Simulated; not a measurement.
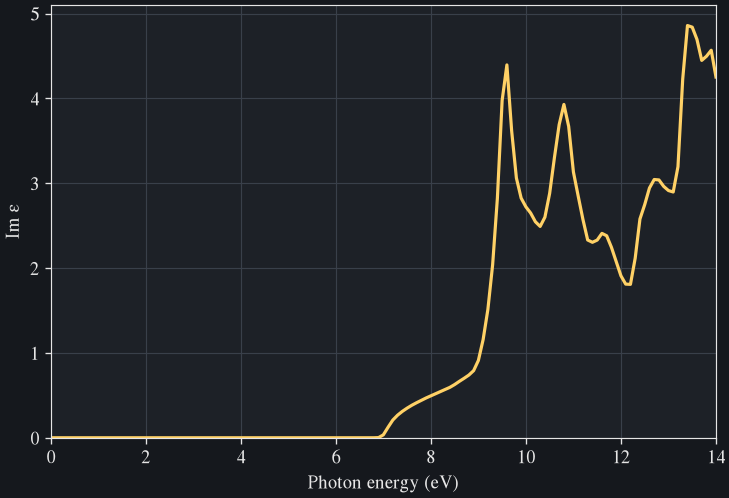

Imaginary part of the dielectric function from interband transitions, 10×10×10 mesh, 0.1 eV broadening. System: CsMgF3, space group Pm-3m, 5 atoms in the cell. Method: DFT PBEsol, scalar-relativistic, plane waves, PAW, no spin polarisation, 6×6×6 k mesh, 420 eV cutoff, Gaussian smearing of 0.01 eV.

The smallest direct gap is 7.03 eV; Im ε reaches a twentieth of its peak at about 7.3 eV. The most prominent peaks of Im ε lie at 9.6 eV (4.4), 10.8 eV (3.9) and 13.4 eV (4.9). All three diagonal components agree, so the response is isotropic. It doesn't absorb visible light: direct transitions start above 3.2 eV, in the ultraviolet.

Independent particles: no excitons or local fields. The structure was built from a prototype or by substitution, so it need not be a known phase.

Timing: the PBEsol single point behind this (5 atoms in its input) needed 82 s on one thread of Intel Xeon at 2.5 GHz (Skylake/Cascade Lake), with a peak memory of 1.1 GiB. The host was shared with other jobs. The program was a development build.
